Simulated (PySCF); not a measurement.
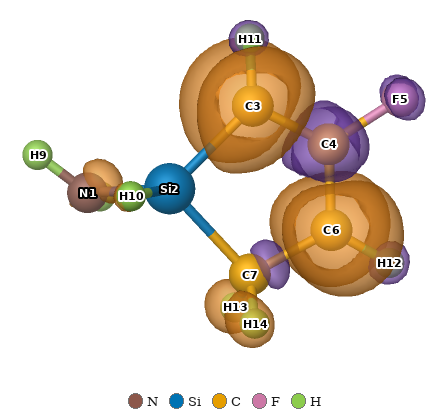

The picture shows: C₄H₇FNSi (doublet). Isosurfaces of the spin density (α minus β) at +0.015 (orange) and −0.015 e/Å³ (purple), seen at a tilt.

Geometry: GFN2-xTB.

Level of theory: UKS B3LYP, pcH-1 on C F H N Si, non-relativistic, mean-field spin-orbit, GIAO in PySCF.

```xyz
14

N     2.2708   -0.0532    0.6089
Si    0.9481   -0.0395   -0.4995
C    -0.2819    1.3680   -0.5280
C    -1.5168    0.8759   -0.1562
F    -2.6023    1.6867   -0.1069
C    -1.6475   -0.4514    0.1684
C    -0.4014   -1.2541    0.1099
H     2.0877    0.0218    1.5975
H     3.0986    0.4698    0.3760
H     1.5319   -0.3591   -1.8024
H    -0.1652    2.4057   -0.7860
H    -2.5942   -0.8830    0.4497
H    -0.1823   -1.6750    1.0935
H    -0.5462   -2.1130   -0.5470
```

> Describe the spin distribution.

The unpaired spin (1 electron) lies mostly on C6 (about 0.4) and C3 (about 0.4), in electrons by Hirshfeld's partition.

Run time: the PySCF run behind this (14 atoms in its input) took 69 s on one thread of Arm Neoverse V2, with a peak memory of 0.93 GiB. The host was shared with other jobs.
